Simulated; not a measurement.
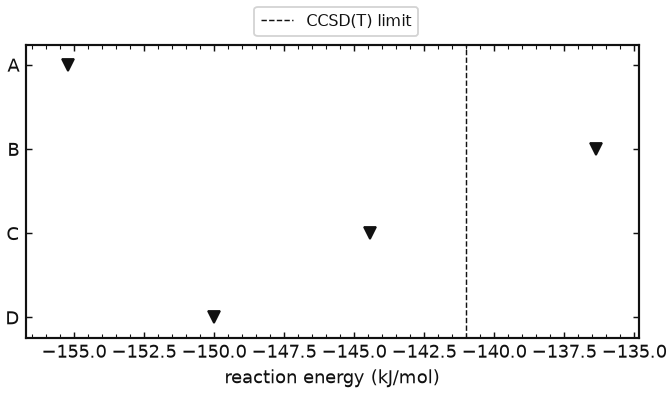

Electronic reaction energy of C₃H₉NSn (C[CH](C)[Sn][NH2]) [singlet] + H₂S (S) → SnNH₃S ([NH2][Sn][SH]) [singlet] + C₃H₈ (CCC) (SMILES in brackets) at several levels (functionals in def2-TZVPP unless a basis is named), isolated molecules at PBE0-D4 triple-zeta geometries, minima by their frequencies, no zero-point or thermal terms. The line is frozen-core CCSD(T) at the basis limit (MP2 extrapolated from triple and quadruple zeta, plus CCSD(T) less MP2 in a smaller set). No dispersion term is added to HSE06 and LC-wPBE. The distance of CCSD/def2-SVP to the limit includes basis error. Core potentials past Kr. The limit lies 6.3 kJ/mol from CCSD(T)/def2-TZVPP, so the line itself is uncertain by a part of that.

Question: The letters stand for CCSD/def2-SVP, HSE06, LC-wPBE and ωB97M-V. Which is which?

Answer: A: HSE06 (−155.2 kJ/mol); B: CCSD/def2-SVP (−136.4 kJ/mol); C: ωB97M-V (−144.4 kJ/mol); D: LC-wPBE (−150.0 kJ/mol).

Caveats: outer-core shells are correlated without core-valence functions, which makes the correlated values less sure; spin-orbit coupling is left out, and with Sn it can shift these values; one conformer of each flexible molecule.
